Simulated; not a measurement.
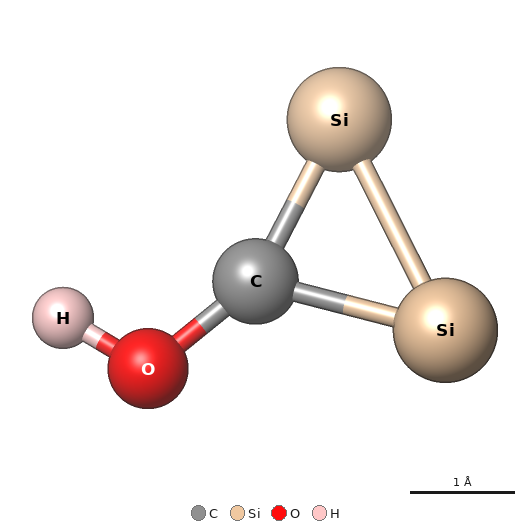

Atoms fade into the background with distance from the viewer. State: neutral, doublet. The computed structure is the end point of a PBE-D4/def2-SVP optimisation. No frequency run is at hand to confirm it as a minimum. Masses are those of the most abundant isotopes; constants are for the rigid equilibrium geometry.

### What kind of rotor is it, and what are its rotational constants in cm⁻¹?

An asymmetric top (Cs): A = 0.216, B = 0.159, C = 0.0916 cm⁻¹. Ray's parameter κ is 0.09, midway between the limits.

Run time: the calculation behind this (5 atoms in its input) took 16 s on 2 threads of Intel Xeon 6975P-C. The host was shared, so the time is rough. The program was a development build.
